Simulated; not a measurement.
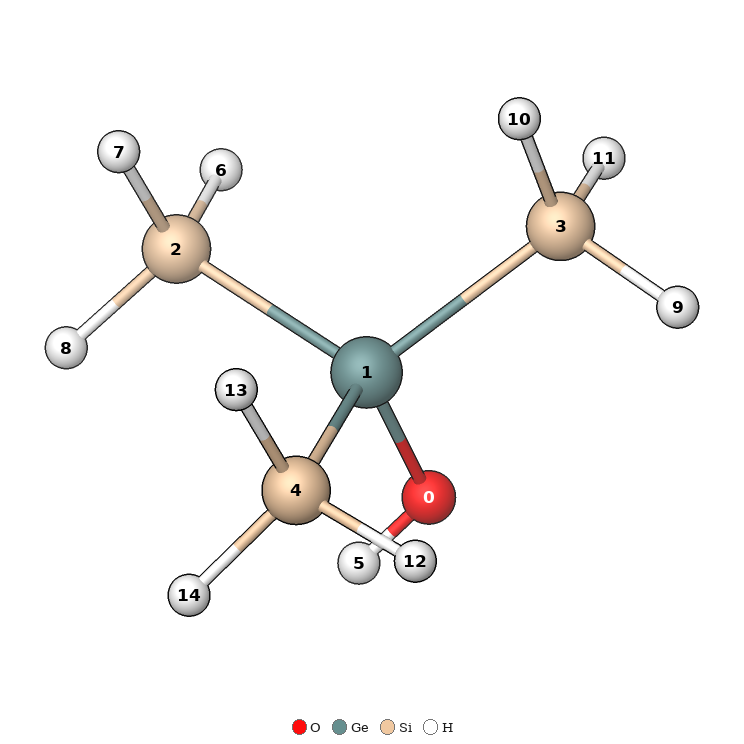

The picture shows the input geometry. Atoms are numbered from 0, in the order of the input.

Input file:

```yaml
crystal:
  periodic: [false, false, false]
  atoms:
    - {symbol: O, position_ang: [0.518953, 1.975845, 0.830376]}
    - {symbol: Ge, position_ang: [0.120122, 0.357498, 0.133540]}
    - {symbol: Si, position_ang: [0.078859, -1.263536, 1.894909]}
    - {symbol: Si, position_ang: [1.884255, -0.052433, -1.414996]}
    - {symbol: Si, position_ang: [-2.011948, 0.476412, -0.949028]}
    - {symbol: H, position_ang: [-0.129345, 2.257118, 1.480331]}
    - {symbol: H, position_ang: [1.418565, -1.391657, 2.526639]}
    - {symbol: H, position_ang: [-0.330258, -2.585174, 1.347357]}
    - {symbol: H, position_ang: [-0.904254, -0.852524, 2.934648]}
    - {symbol: H, position_ang: [1.903205, 0.993914, -2.469759]}
    - {symbol: H, position_ang: [1.645067, -1.377172, -2.049052]}
    - {symbol: H, position_ang: [3.194631, -0.079106, -0.715037]}
    - {symbol: H, position_ang: [-1.972863, 1.429003, -2.089788]}
    - {symbol: H, position_ang: [-2.391940, -0.871307, -1.452200]}
    - {symbol: H, position_ang: [-3.044847, 0.932419, 0.021360]}
basis:
  gaussian: {orbitals: "6-31G*"}
hamiltonian: {xc: {name: PBE}, dispersion: d3bj}
md: {timestep: 2 fs, n_steps: 50, ensemble: nve, temperature: 700, initial_velocities: maxwell_boltzmann, seed: 113}
```

It was started with:

```sh
dft run in.yaml --threads 4 --pin off --events-out ev --progress --plain --max-ram 11315MiB
```

Output (its end):

```
mean field -82328.19509762 eV, -3025.5053657827 hartree, gradient 5.9e-5 eV, S^2 0.000000; 1 other end points of the search recorded, 0 dependent functions left out
the calculation of the forces begins
reference -82328.19514938 eV, -3025.5053676848 hartree; 46, 46 occupied and 81, 81 virtual orbitals, 1564 factors
md step    50: t =   100.00 fs  T =   319.0 K  F+E_penalty+E_count = -82328.58934741 eV  E_kin = 0.535983 eV  conserved = -82328.05336408 eV  (29 SCF iters, 3 dispersion substeps)
Total energy: -82328.58939917 eV, -3025.5198560973 hartree
Atom 0 at     0.697025     1.919140     0.696483 Å, force     0.110934    -1.069726    -0.682276 eV/Å
Atom 1 at     0.062459     0.242422     0.085915 Å, force     0.481337     0.775319    -0.737884 eV/Å
Atom 2 at     0.091882    -1.244554     1.908612 Å, force    -1.210362    -0.974948     0.851996 eV/Å
Atom 3 at     1.983852     0.117849    -1.317701 Å, force    -0.249849    -0.958864    -0.641610 eV/Å
Atom 4 at    -2.090569     0.576103    -0.883770 Å, force    -0.694080    -1.391251    -0.585506 eV/Å
Atom 5 at     0.042679     2.115382     1.366090 Å, force    -0.643415     0.741593     1.033235 eV/Å
Atom 6 at     1.191396    -0.571782     2.637770 Å, force     0.432980    -0.306152     0.412227 eV/Å
Atom 7 at     0.164370    -2.755469     1.641658 Å, force     0.524819     0.588214    -0.157719 eV/Å
Atom 8 at    -1.153357    -1.321226     2.847104 Å, force     0.563419     0.506470    -0.530915 eV/Å
Atom 9 at     2.043963     1.316802    -2.136760 Å, force    -0.093029     0.912523    -0.331330 eV/Å
Atom 10 at     1.992864    -0.964166    -2.406929 Å, force     0.081476     0.061869     0.629297 eV/Å
Atom 11 at     3.181978     0.133641    -0.450702 Å, force     0.328326    -0.236545     0.181631 eV/Å
Atom 12 at    -2.381352    -0.259661    -2.185100 Å, force     0.358690     0.447659     0.837110 eV/Å
Atom 13 at    -3.016881    -0.091493     0.188580 Å, force     0.227953     0.824353    -0.629802 eV/Å
Atom 14 at    -2.296560     1.994276    -1.321353 Å, force    -0.219199     0.079486     0.351544 eV/Å
Dipole moment:    -0.252096    -0.123442     0.127037 e Å
```

Self-consistency was reached.

Cost: the calculation behind this (15 atoms in its input) needed 1.7 min on 4 threads of Arm Neoverse V1. The host was shared, so the time is rough. The program was a development build.
